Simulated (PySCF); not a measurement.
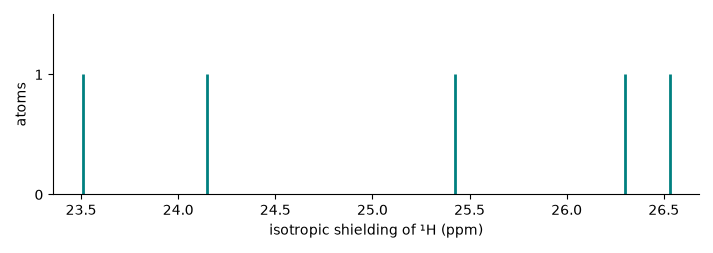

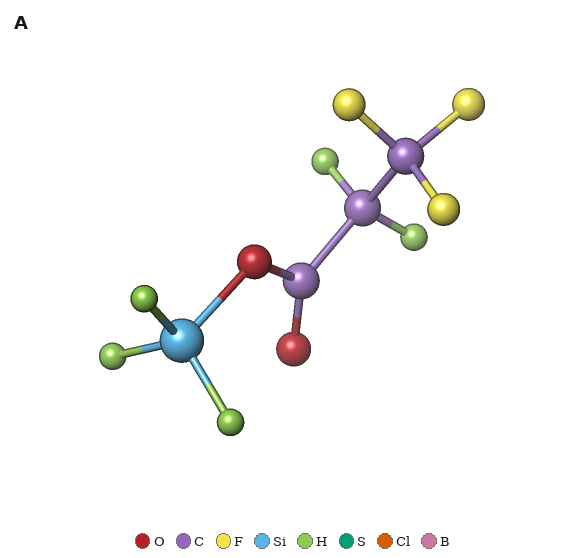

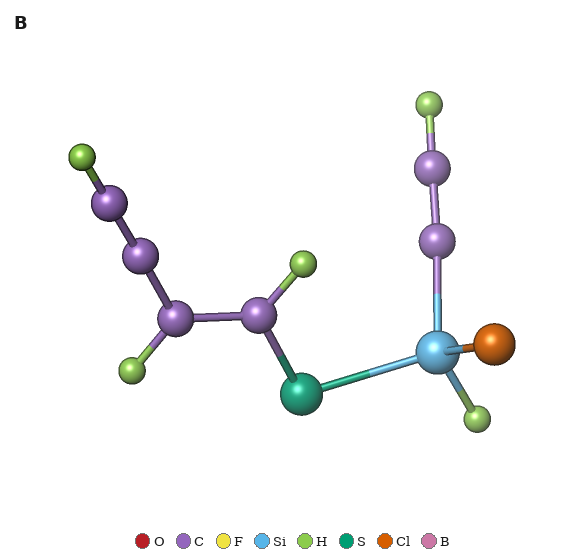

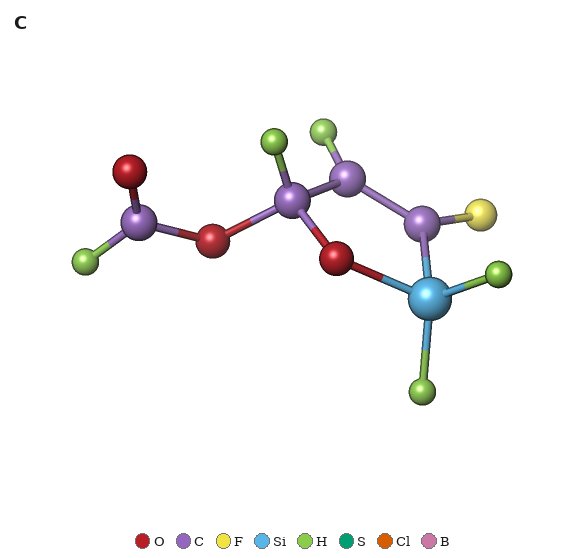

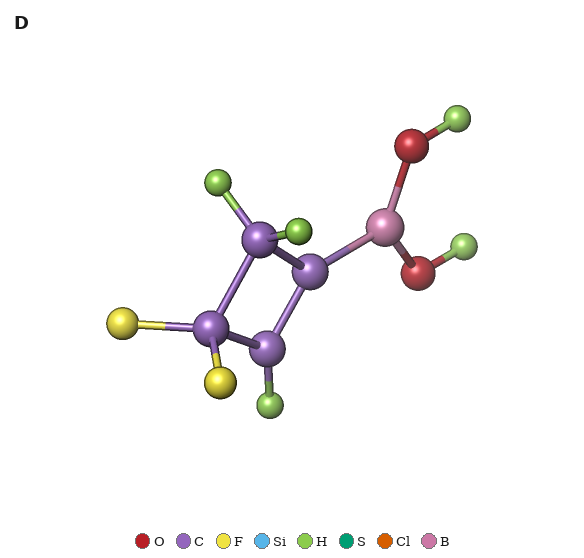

The sticks are computed shieldings of one of the molecules, for one fixed geometry (GFN2-xTB) with near-equal lines merged to their mean. Low shielding means a high chemical shift. Method: GIAO PBE0/pcSseg-1 NMR shielding, non-relativistic, gas phase (PySCF 2.14.0).

Which molecule gives this pattern?

Answer. C, `O=CO[C@@H]1C=C(F)[SiH2]O1`. Its 5 H atoms give lines at 23.51, 24.15, 25.42, 26.30, 26.53 ppm.

The geometry is semi-empirical. Around B, Si such bond lengths and angles can be off by a tenth of an ångström or more and by several degrees, and values that hang on the shape move with them.

Timing: 4 timed runs behind this (PBE0/pcSseg-1 NMR shielding; inputs of 14 atoms) took 20 to 42 s of wall time each, on one thread of Arm Neoverse V1 or Arm Neoverse V2. The hosts were shared with other jobs, which can slow a run.
